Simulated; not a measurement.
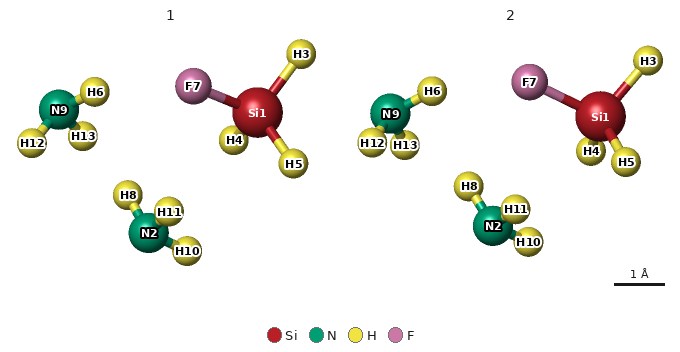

Two geometries of SiN2H9F, drawn at one scale. One is the start of a relaxation, the other its converged end. Style: ball-and-stick. Shown at a tilt.

Theory: UKS r2SCAN/def2-SVP. Set-up: collinear spin; force threshold 0.03 eV/Å; at most 50 steps.

**Which geometry has the lower energy?**

Structure 1 is the relaxed one. The run was meant to prepare an end point of a later path (reaction) calculation, from a guessed geometry; whether the relaxed structure still is that end point isn't judged here. Over 14 accepted moves (15 points after the start) the energy falls by 1.07 kcal/mol. The largest force component goes from 0.65 to 0.0045 eV/Å. The line search rejected the trial step at point 2 of the run, counted from 0. The largest moves after the best rigid fit, 0.42 Å, are those of H4 and H13. By element the largest moves are H 0.42 Å, F 0.31 Å, N 0.25 Å, Si 0.13 Å. Near-neighbour distances that change, for instance: Si1–F7 1.659 → 1.636 Å.

Timing: the r2SCAN/def2-SVP relaxation behind this (13 atoms in its input) needed 79 s on 4 threads of Arm Neoverse N1, with a peak memory of 0.23 GiB. The host was shared, and the program was a development build.
